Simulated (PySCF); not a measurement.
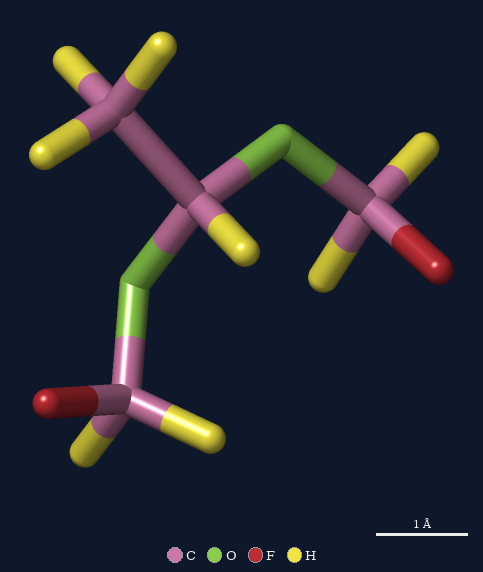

Starting structure of C₄H₈F₂O₂. A stick model, seen at a tilt.

The start comes from GFN2-xTB. Its atoms were then displaced at random by about 0.01 Å.

Theory: PySCF, PBE0-D3(BJ)/def2-SVP geometry optimisation, gas phase.

```xyz
16

C    -0.3770    1.8190    0.6520
C     0.0551    0.4343    0.2975
O     1.3922    0.5127   -0.1060
C     2.0168   -0.6640   -0.4959
F     2.0365   -1.5721    0.5411
O    -0.7130   -0.0892   -0.7753
C    -1.5595   -1.1073   -0.4574
F    -2.6105   -0.6375    0.2893
H    -1.4418    1.8246    0.9707
H     0.2105    2.2319    1.4656
H    -0.2965    2.4746   -0.2187
H    -0.0251   -0.2291    1.1798
H     1.3980   -1.1612   -1.3059
H     2.9971   -0.4459   -0.7821
H    -1.1126   -1.9189    0.1426
H    -1.9893   -1.4744   -1.3864
```

Predict the outcome.

Answer. After 9 geometry steps the energy has fallen by 3.48 kcal/mol. The atom that moves furthest after the best rigid fit is F5 (0.10 Å). By element the largest moves are F 0.10 Å, H 0.09 Å, C 0.06 Å, O 0.03 Å. Among the contacts that change: C4–H14 1.044 → 1.100 Å, C4–H13 1.134 → 1.104 Å, O3–C4 1.388 → 1.370 Å, C1–H9 1.111 → 1.098 Å. Bond angles that change, for instance: O6–C7–H15 115.1° → 111.6°, H13–C4–H14 114.1° → 111.1°, O3–C4–H13 109.1° → 111.7°.

The structure at the end:

```xyz
16

C    -0.3869    1.8382    0.6573
C     0.0571    0.4464    0.3007
O     1.3978    0.5075   -0.0968
C     1.9538   -0.6800   -0.4950
F     1.9392   -1.5969    0.5243
O    -0.7169   -0.0669   -0.7631
C    -1.5516   -1.1012   -0.4449
F    -2.6242   -0.6620    0.2846
H    -1.4334    1.8120    0.9882
H     0.2443    2.2464    1.4582
H    -0.3047    2.4828   -0.2290
H    -0.0387   -0.2397    1.1643
H     1.4040   -1.1249   -1.3429
H     2.9981   -0.4670   -0.7672
H    -1.0357   -1.8703    0.1625
H    -1.9211   -1.5268   -1.3907
```

The end point in the same view:

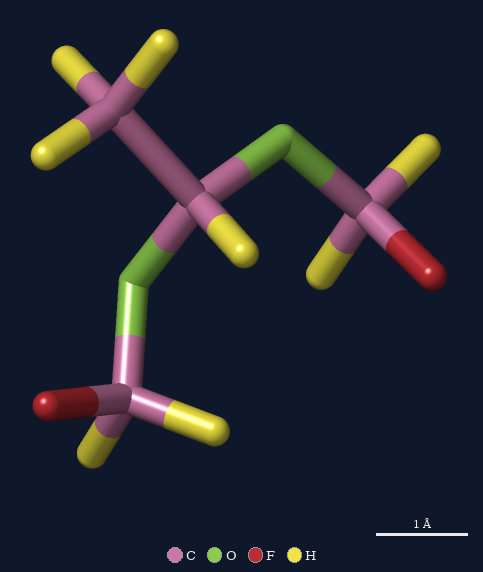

Timing: the PBE0-D3(BJ)/def2-SVP geometry optimisation behind this (16 atoms in its input) took 2.8 min (wall time) on one thread of Arm Neoverse N1, with a peak memory of 0.61 GiB. The host was shared, so the time is rough.
